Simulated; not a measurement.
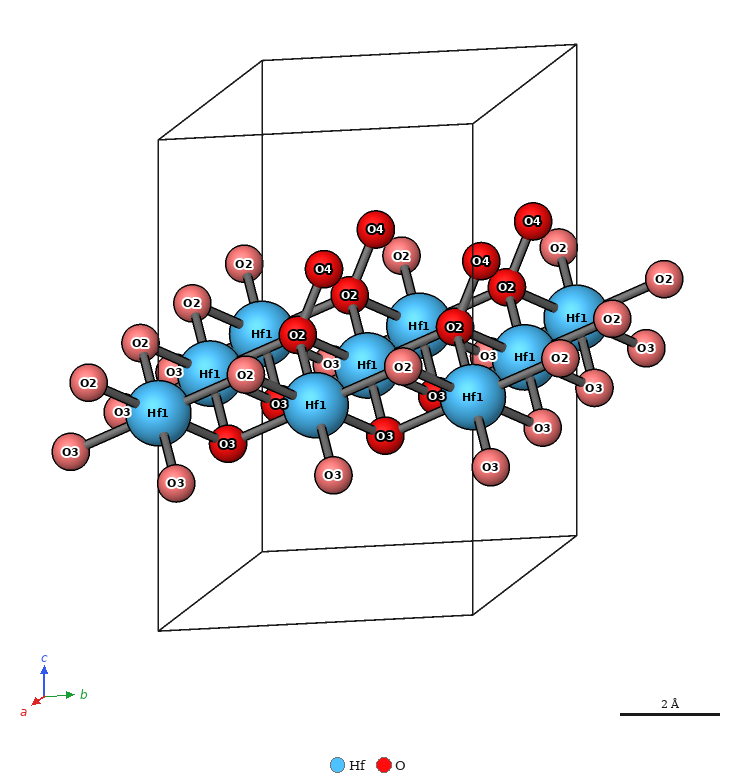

Fig. 1: The input geometry (ball-and-stick view of the 2 × 2 repeat of the cell, with the vacuum cut short, seen slightly off an axis; neighbours outside the cell are drawn fainter; atoms are numbered from 1 in the order of the input). An atom can appear more than once, as a periodic image. Near neighbours in the periodic cell (some may lie outside the picture): Hf has 6 O at 2.11 Å; O has 3 Hf at 2.11 Å and 1 O at 1.45 Å; O has 3 Hf at 2.11 Å; O has 1 O at 1.45 Å.

# Run report: HfO3, geometry relaxation (part 1 of 4)

- system: HfO3 (slab, 4 atoms in the cell)
- method: DFT PBE+D3(BJ), scalar-relativistic, plane waves, PAW, PAW set soft_1, spin-polarised

The input holds or restrains some coordinates. Forces given for the steps count only the free coordinates. Figures and captions count atoms from 1; the log counts them from 0 in places.

### Input
```yaml
crystal:
  lattice:
    - [3.2429183348, 0.0, 0.0]
    - [-1.6214591674, 2.8084496603, 0.0]
    - [0.0, 0.0, 17.4470812288]
  atoms:
    - { symbol: Hf, position: [0.0, 0.0, 0.2850643354] }
    - { symbol: O, position: [0.3333333333, 0.6666666667, 0.3408639618] }
    - { symbol: O, position: [0.6666666667, 0.3333333333, 0.229264709] }
    - { symbol: O, position: [0.3333333333, 0.8333333333, 0.4182862458], spin: 2.0 }
basis:
  ecutwfc: 420
kpoints:
  mp_grid: { grid: [9, 9, 1] }
hamiltonian:
  xc: pbe
  pseudopotentials: { kind: paw, paw: { folder: soft_1 } }
  dispersion: d3bj
scf:
  occupations: { method: gaussian, width: 0.05 }
output:
  forces: true
  eigenvalues: true
  populations: true
  write_density: true
  write_potential: true
  elf: true
  volumetric_format: npy
magnetization:
  spin_polarized: true
relax:
  adjacent_minimum: "off"
  f_tol: 0.025
  max_steps: 16
  constraints: [{ sites: [0, 1, 2] }, { sites: [3], fix: xy }]
efield:
  axis: 3
  dipole_correction: true
  ramp_width: 0.04
```

Machine: 1 thread of AMD EPYC 7571, 32 GiB of memory available, shared host.

Launched with:
```bash
dft run input.yaml --threads 1 --pin off --max-ram 3072MiB --backend cpu --events-out ev --progress --plain --runs-dir out
```

### Output
```
Engine: dft, x86_64-unknown-linux-gnu
Pseudopotentials: kind: paw
Pseudopotential: Hf, paw, valence charge 26, recommended cutoff 420 eV (normal), [file]
Pseudopotential: O, paw, valence charge 6, recommended cutoff 420 eV (normal), [file]
Functional definition: PBE
  parameter kappa = 0.804
  parameter beta = 0.06672455060314922
  exchange = pbe_x(kappa = kappa, mu = beta*pi^2/3)
  correlation = pbe_c(beta = beta)
Crystal: 4 atoms, lattice volume = 158.901 Å³
Basis set: ecut = 420 eV, 3179 PW (Γ), exchange–correlation on 48×48×240 points (8 copies of the dense FFT grid, shifted against one another)
Bands: 28, of which v1, the nominal top of the filled ones, is band 22 counted from 1 (21 counted from 0)
Symmetry: 1 space group operations
k-points: 41 of 81 (time reversal used)
Non-local potential: Hf, projectors of the file, l = 0: 3, l = 1: 2, l = 2: 2, l = 3: 3
Non-local potential: O, projectors of the file, l = 0: 2, l = 1: 2, l = 2: 1
PAW form: soft (Blöchl's): semilocal exchange-correlation on the pseudo side does not see the compensation charge
PAW one-centre angular grid: Hf, 590 points (default); XC on 64 Gauss nodes
PAW one-centre angular grid: O, 110 points (default); XC on 64 Gauss nodes
Initial density: superposition of atomic densities (neutral atoms: chi_scale 0, normalization atom)
Starting moments: Σ|m| = 2 μB on 1 of 4 sites
Initial wavefunctions: pseudopotential atomic-orbital guess
Functional: x = pbe(κ = 0.804, μ = 0.2195149727645171), c = pbe(β = 0.06672455060314922)
SCF iter   1: F=—  HF=-17425.014221 eV  |F-HF|=—  |Δ(HF+E_count)|=         —  Δρ=6.25e-2 (↑5.49e-2 ↓6.25e-2)  dr2=1.20e1  dr2_m=1.85e0  M=0.247 μB ∫|m|=0.643 μB  β_m=0.34  ethr=3.10e-3  p=-0.000 e·Å  D=-1.50e-6 V/Å  ΔV_dip=0.00 eV  dr2_dipole=3.00e-2  V_vac-E_F(+/−)=5.80/5.80 eV  ⟨swp⟩=6.3  Hψ=9807  notcnv=0
Mixer restart at iter 1: flushing history
efield: sawtooth ramp at fractional position 0.8038 (placed from the atoms, in the widest stretch of the axis that holds none; the zero of the levels goes with the place), width 0.0400; the density the first Hamiltonian is built on has a dipole p = -0.000 e·Å; the dipole correction subtracts the counter field D = -1.50e-6 V/Å, which shifts the + side's vacuum level by +0.00 eV against the − side's; the planar-averaged density in the ramp window peaks in size at 4.4e-6 e/Å³
preconditioner: auto → LDOS  [metal: Δε(μ)=0.002 eV  Ē_g=17.624 eV  σ=0.050 eV  W_gap=0.03  n_scr=12 (ndim 8)  ℏωp=19.1 eV  f_vac=0.666  D(μ)=1.59/eV (n_scr^D=6)]
spin=Collinear: LDOS preconditioning applied to the charge; magnetization (m = ρ↑ − ρ↓) channel mixes plain (no charge-response kernel on spin).
SCF iter   2: F=—  HF=-17423.553655 eV  |F-HF|=—  |Δ(HF+E_count)|=    1.46e0  Δρ=4.05e-2 (↑3.45e-2 ↓4.05e-2)  dr2=3.31e0  dr2_m=1.18e0  M=0.032 μB ∫|m|=0.531 μB  β_m=0.49  ethr=3.10e-3  p=-0.046 e·Å  D=-5.20e-2 V/Å  ΔV_dip=0.91 eV  dr2_dipole=8.35e-2  V_vac-E_F(+/−)=5.85/4.94 eV  ⟨swp⟩=2.9  Hψ=4879  notcnv=0  defer=151
density mixer auto → msr1: a metal under ldos (density of states about μ 0.59 of a free-electron gas's, 12 screened modes)
SCF iter   3: F=—  HF=-17424.001386 eV  |F-HF|=—  |Δ(HF+E_count)|=   4.48e-1  Δρ=1.30e-2 (↑1.19e-2 ↓1.30e-2)  dr2=3.17e-1  dr2_m=1.70e-1  M=0.000 μB ∫|m|=0.288 μB  β_m=0.62  ethr=3.10e-3  p=-0.115 e·Å  D=-1.31e-1 V/Å  ΔV_dip=2.28 eV  dr2_dipole=5.35e-2  V_vac-E_F(+/−)=6.56/4.28 eV  ⟨swp⟩=2.8  Hψ=4923  notcnv=0  defer=153
SCF iter   4: F=—  HF=-17424.107236 eV  |F-HF|=—  |Δ(HF+E_count)|=   1.06e-1  Δρ=4.85e-3 (↑4.85e-3 ↓3.30e-3)  dr2=3.16e-2  dr2_m=1.43e-2  M=0.000 μB ∫|m|=0.124 μB  β_m=0.61  ethr=7.20e-4  p=-0.199 e·Å  D=-2.27e-1 V/Å  ΔV_dip=3.96 eV  dr2_dipole=1.58e-4  V_vac-E_F(+/−)=7.76/3.80 eV  ⟨swp⟩=3.1  Hψ=3908  notcnv=0  defer=154
SCF iter   5: F=—  HF=-17424.117600 eV  |F-HF|=—  |Δ(HF+E_count)|=         —  Δρ=2.74e-3 (↑1.98e-3 ↓2.74e-3)  dr2=6.80e-3  dr2_m=6.08e-3  M=0.000 μB ∫|m|=0.055 μB  β_m=0.61  ethr=7.18e-5  p=-0.192 e·Å  D=-2.18e-1 V/Å  ΔV_dip=3.81 eV  dr2_dipole=2.13e-6  V_vac-E_F(+/−)=7.69/3.88 eV  ⟨swp⟩=2.2  Hψ=4784  notcnv=0  defer=152
SCF iter   6: F=—  HF=-17424.118421 eV  |F-HF|=—  |Δ(HF+E_count)|=   8.21e-4  Δρ=1.17e-3 (↑1.17e-3 ↓8.95e-4)  dr2=4.19e-3  dr2_m=8.05e-4  M=0.000 μB ∫|m|=0.027 μB  β_m=0.60  ethr=1.55e-5  p=-0.189 e·Å  D=-2.15e-1 V/Å  ΔV_dip=3.76 eV  dr2_dipole=3.22e-4  V_vac-E_F(+/−)=7.71/3.95 eV  ⟨swp⟩=2.2  Hψ=4149  notcnv=0  defer=152
SCF iter   7: F=—  HF=-17424.118365 eV  |F-HF|=—  |Δ(HF+E_count)|=   5.55e-5  Δρ=7.00e-4 (↑6.39e-4 ↓7.00e-4)  dr2=1.84e-3  dr2_m=3.22e-4  M=0.000 μB ∫|m|=0.019 μB  β_m=0.61  ethr=9.53e-6  p=-0.193 e·Å  D=-2.20e-1 V/Å  ΔV_dip=3.84 eV  dr2_dipole=2.15e-4  V_vac-E_F(+/−)=7.71/3.87 eV  ⟨swp⟩=2.0  Hψ=3878  notcnv=0  defer=152
SCF iter   8: F=—  HF=-17424.118419 eV  |F-HF|=—  |Δ(HF+E_count)|=   5.36e-5  Δρ=3.90e-4 (↑2.95e-4 ↓3.90e-4)  dr2=2.97e-4  dr2_m=1.14e-4  M=0.000 μB ∫|m|=0.011 μB  β_m=0.65  ethr=4.17e-6  p=-0.192 e·Å  D=-2.18e-1 V/Å  ΔV_dip=3.81 eV  dr2_dipole=3.69e-5  V_vac-E_F(+/−)=7.70/3.89 eV  ⟨swp⟩=2.0  Hψ=2756  notcnv=0  defer=152
SCF iter   9: F=—  HF=-17424.118431 eV  |F-HF|=—  |Δ(HF+E_count)|=   1.21e-5  Δρ=1.16e-4 (↑1.05e-4 ↓1.16e-4)  dr2=1.95e-5  dr2_m=1.36e-5  M=0.000 μB ∫|m|=0.004 μB  β_m=0.67  ethr=6.75e-7  p=-0.190 e·Å  D=-2.17e-1 V/Å  ΔV_dip=3.78 eV  dr2_dipole=9.57e-7  V_vac-E_F(+/−)=7.69/3.91 eV  ⟨swp⟩=2.0  Hψ=3728  notcnv=0  defer=152
SCF iter  10: F=—  HF=-17424.118434 eV  |F-HF|=—  |Δ(HF+E_count)|=   3.03e-6  Δρ=2.70e-5 (↑2.66e-5 ↓2.70e-5)  dr2=1.26e-6  dr2_m=8.84e-7  M=0.000 μB ∫|m|=0.001 μB  β_m=0.67  ethr=4.42e-8  p=-0.190 e·Å  D=-2.17e-1 V/Å  ΔV_dip=3.78 eV  dr2_dipole=2.27e-7  V_vac-E_F(+/−)=7.69/3.91 eV  ⟨swp⟩=2.7  Hψ=4377  notcnv=0  defer=152
SCF iter  11: F=—  HF=-17424.118434 eV  |F-HF|=—  |Δ(HF+E_count)|=   4.05e-7  Δρ=1.74e-5 (↑1.74e-5 ↓1.40e-5)  dr2=5.85e-7  dr2_m=2.35e-7  M=0.000 μB ∫|m|=0.000 μB  β_m=0.67  ethr=2.87e-9  p=-0.190 e·Å  D=-2.17e-1 V/Å  ΔV_dip=3.78 eV  dr2_dipole=7.66e-9  V_vac-E_F(+/−)=7.69/3.91 eV  ⟨swp⟩=3.2  Hψ=5014  notcnv=0  defer=152
SCF iter  12: F=—  HF=-17424.118434 eV  |F-HF|=—  |Δ(HF+E_count)|=   3.91e-8  Δρ=9.96e-6 (↑8.12e-6 ↓9.96e-6)  dr2=2.21e-7  dr2_m=5.73e-8  M=0.000 μB ∫|m|=0.000 μB  β_m=0.63  ethr=1.33e-9  p=-0.190 e·Å  D=-2.17e-1 V/Å  ΔV_dip=3.78 eV  dr2_dipole=3.17e-9  V_vac-E_F(+/−)=7.69/3.91 eV  ⟨swp⟩=2.0  Hψ=3772  notcnv=0  defer=152
SCF iter  13: F=-17424.118434 eV  HF=-17424.118434 eV  |F-HF|=1.17e-7  |Δ(HF+E_count)|=   3.41e-9  Δρ=2.89e-6 (↑2.53e-6 ↓2.89e-6)  dr2=8.37e-9  dr2_m=6.40e-9  M=0.000 μB ∫|m|=0.000 μB  ethr=5.02e-10  p=-0.190 e·Å  D=-2.16e-1 V/Å  ΔV_dip=3.78 eV  dr2_dipole=3.89e-11  V_vac-E_F(+/−)=7.69/3.91 eV  ⟨swp⟩=17.8  Hψ=23299  notcnv=0
WARN: the starting moments were not kept: the SCF closed with an absolute magnetisation of 1.0e-4 μB, where they sum to 2 μB in size (1 site). That is at most 0.1 of that sum. Measured as dr2_m measures the in/out step, that magnetisation stands 7.0e-9 eV from none, at or under the dr2_threshold of 1.6e-5 eV: it is no larger than a step whose dr2_m would equal this threshold. The system may hold no moment; this SCF shows only that its start led to no more than that. To try another start: raise the starting moments (crystal.atoms[].spin, magnetization.per_species, magnetization.initial_magnetization, or on a non-collinear deck that types none of these the spinor_matrix: blocks that start its atoms; where the total moment is fixed, keep their sum and leave initial_magnetization as it is; typed ones take the place of any that the run laid by itself, positive ones on a crystal's lanthanoids without a Hubbard term where scf.initial_density.shell_occupations: [] is typed) or, if the notice of its spin-set hold's release reads "site moments contracting" or "site moments show no strong build", lengthen the hold (scf.mixing.spin_hold: { on: { confirm: 4 } }). Each may lead to a state that holds a moment. A second SCF, from the converged charge density, with the starting moments and any scf.initial_density.shell_occupations laid on it anew, would have followed, and was not run: the deck does not ask for one (magnetization.retry_lost_moments is false, the default). To let it run, set magnetization.retry_lost_moments: true and run the deck again, where that key's refused combinations let it; where memory then withholds it, that run's warning says so.
SCF 1 converged in 13 iterations: F = -17424.118434 eV  dr2 = 8.37e-9
  greatest PAW one-centre occupation: 0.999 electrons in one spin orbital (limit 2), on the Hf atom at site 0 (counted from 0), in its partial waves of l = 0
relax step   1: F+E_penalty+E_count = -17424.11843447 eV  Δ(F+E_penalty+E_count) = +0.000e0 eV  max|allowed force component| = 9.769e-1 eV/Å  Δτ_max = 0.0000 Å  (13 SCF iters, dr2 threshold 1.56e-5 eV, accepted)
Initial density: handed on by an earlier stage of this run
Starting moments: Σ|m| = 2 μB on 1 of 4 sites; this step starts from the density that it was given
Initial wavefunctions: those handed on with the density
iter 1 solved again at ethr=2.06e-5 eV; its pass at ethr=3.10e-3 eV (dr2=9.05e-3 eV) is discarded
```

Cost: the PBE+D3(BJ) relaxation behind this (4 atoms in its input) took 10 min (wall time) on one thread of AMD EPYC 7571. The machine was shared, so the time is rough. The program was a development build.
